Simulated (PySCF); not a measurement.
**C$_{3}$H$_{9}$ClO$_{2}$Si$_{2}$: density, localisation and related maps**

```xyz
17

Si   -3.1158    0.6921    0.1570
C    -2.0819   -0.6418   -0.7369
O    -0.7426   -0.2516   -0.8855
Si    0.4484   -0.4392    0.1769
O     1.6124    0.2422   -0.7372
C     2.9028    0.4626   -0.5487
C     3.6558    0.1604    0.5012
Cl    3.0499   -0.6211    1.9058
H    -2.9684    1.9607   -0.5523
H    -2.6518    0.8133    1.5386
H    -4.5072    0.2351    0.1352
H    -2.1326   -1.5974   -0.2044
H    -2.4706   -0.8152   -1.7453
H     0.7041   -1.8549    0.4362
H     0.2129    0.3175    1.4052
H     3.3718    0.9604   -1.3921
H     4.7057    0.3891    0.5364
```

Geometry: GFN2-xTB.

Method: PBE0/pcSseg-1, SCF density, gas phase, non-relativistic (PySCF 2.14.0).

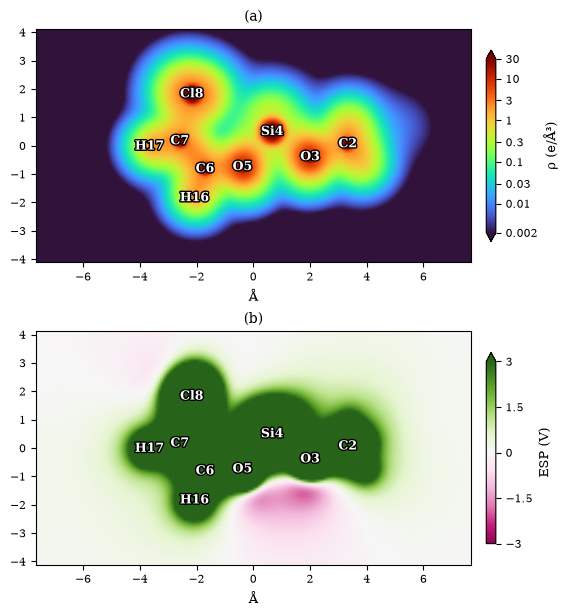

Figure 1. (a) electron density; (b) molecular electrostatic potential on the plane of atoms Si4, O5 and C6.

### What does the map show?

- Atoms in the plane: C, O, Si, Cl and H.
- C–O (1.32 Å): the density is about 2.5 e/Å³ at the midpoint.
- C–C (1.33 Å): the density is about 2.3 e/Å³ at the midpoint.
- Si–O (1.61 Å): the density is about 1.2 e/Å³ at the midpoint.
- C–Cl (1.72 Å): ρ at the midpoint is about 1.5 e/Å³.
- C–H (1.08 Å): the density is about 2.1 e/Å³ at the midpoint.
- In this plane, outside the dense part of the molecule, the potential is most negative (−1.9 V) near O3.

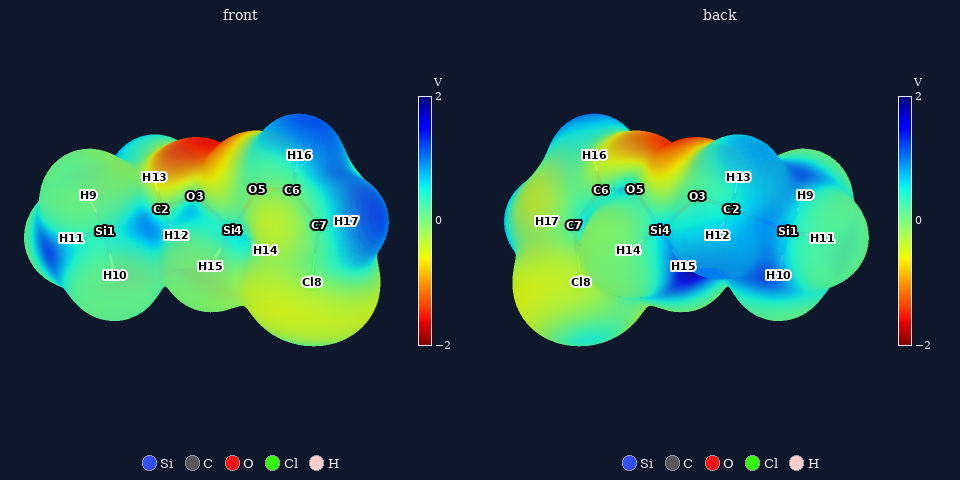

Figure 2. The molecular electrostatic potential painted on the density surface at 0.002 e/bohr³, seen from the front and from behind; the colour scale runs from red (negative) to blue (positive).

### Which sites attract a positive test charge, and which a negative one?

A positive charge is drawn to the negative regions and a negative charge to the positive ones. The most negative region (about −1.5 V, or −35 kcal/mol for a unit charge) lies over O3, the most positive (about +1.5 V, or +35 kcal/mol for a unit charge) over Si4. Cl8 shows a σ-hole: about +0.5 V, or +12 kcal/mol for a unit charge at the tip opposite its bond, against about −0.4 V, or −9 kcal/mol for a unit charge on its flanks. O3 is a likely acceptor of a hydrogen bond.

### How polar is the molecule by this calculation?

Its dipole moment is 0.38 D.

The PBE0/pcSseg-1 NMR shielding run behind this (17 atoms in its input) needed 51 s (wall time) on one thread of Arm Neoverse V1, with a peak memory of 0.91 GiB. The host was shared, so the time is rough.
